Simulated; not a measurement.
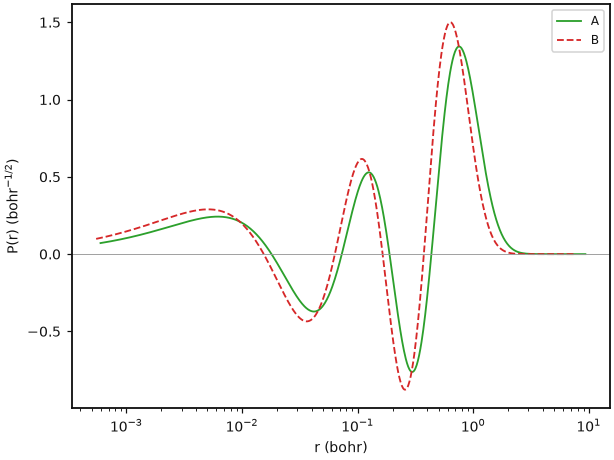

Two nuclei with the same 84 electrons, [Xe] 4f14 5d10 6s2 6p4, were computed: Po; U⁸⁺. Level of theory: scalar-relativistic Kohn-Sham, SCAN, spin-unpolarised, spherical densities, finite nucleus. Computed with the in-house radial solver.

The plot shows P(r) = r R(r) of the 5s orbital in both runs (large components where relativistic).

Which curve belongs to which run?

Answer. A is Po (⟨r⟩ = 0.811 bohr, eigenvalue −174.9 eV); B is U⁸⁺ (⟨r⟩ = 0.666 bohr, eigenvalue −422.2 eV). The larger nuclear charge pulls the orbital in.

Timing: of two timed runs behind this, the shorter needed 0.15 s of wall time and the longer 0.16 s, on one thread (processor not recorded).
